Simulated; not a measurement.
# States layer by layer in puckered SnS bilayer

The density of states of puckered SnS bilayer, projected onto the atoms of each layer (PBE-D3(BJ), 34 × 36 k-points in the plane). Symbols along the top name the layers, the dashed line is the valence edge. The brightest or darkest 1 % of values share one colour.

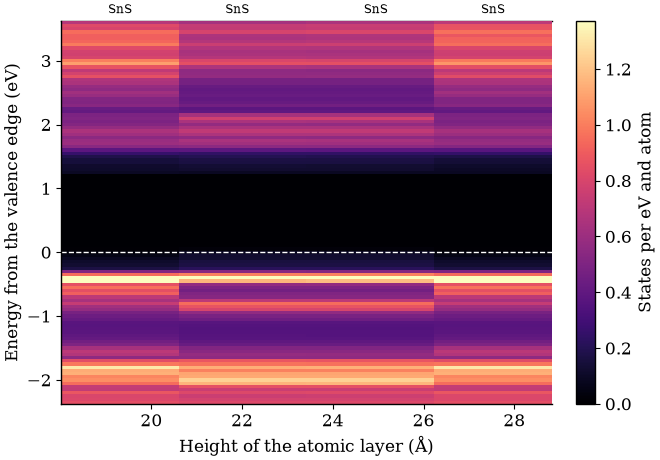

On this mesh of k-points the gap is 1.17 eV, and no layer has states in it. Spin–orbit coupling is left out. Whether such a sheet can be made isn't tested here.

Values given without a source come from calculations.

Run time: 13 min on 4 threads of Arm Neoverse V1, shared host (SCF, bands and DOS, PBE-D3(BJ), SnS, 8 atoms, k-mesh 34×36×1, cutoff 420 eV).
